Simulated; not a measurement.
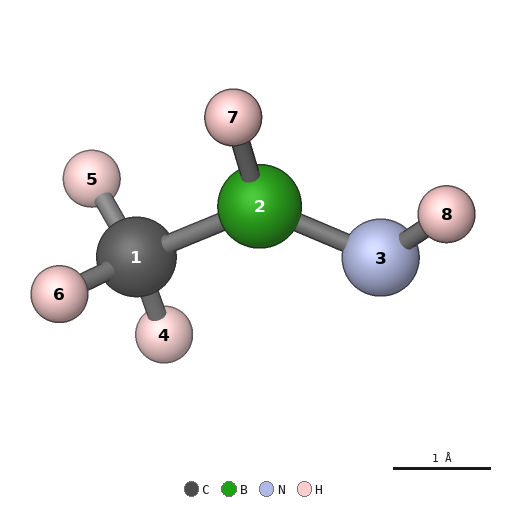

Numbered structure. The species has charge −1 and is a spin singlet. The computed structure is the end point of a PBE0-D4/def2-TZVPD optimisation. No frequency run is at hand to confirm it as a minimum.

### How are the neighbours of atom 2 arranged?

B2 has 3 neighbours (C1 at 1.61, N3 at 1.37, H7 at 1.25 Å); the arrangement is trigonal planar.

### How are the neighbours of atom 1 arranged?

C1 has 4 neighbours (B2 at 1.61, H4 at 1.10, H5 at 1.10, H6 at 1.10 Å); the arrangement is tetrahedral.

### What is the geometry at N3?

N3 has 2 neighbours (B2 at 1.37, H8 at 1.02 Å); the arrangement is bent.

Timing: the PBE0-D4/def2-TZVPD relaxation behind this (8 atoms in its input) took 14 s on 2 threads of Arm Neoverse V2. The host was shared with other jobs. The program was a development build.
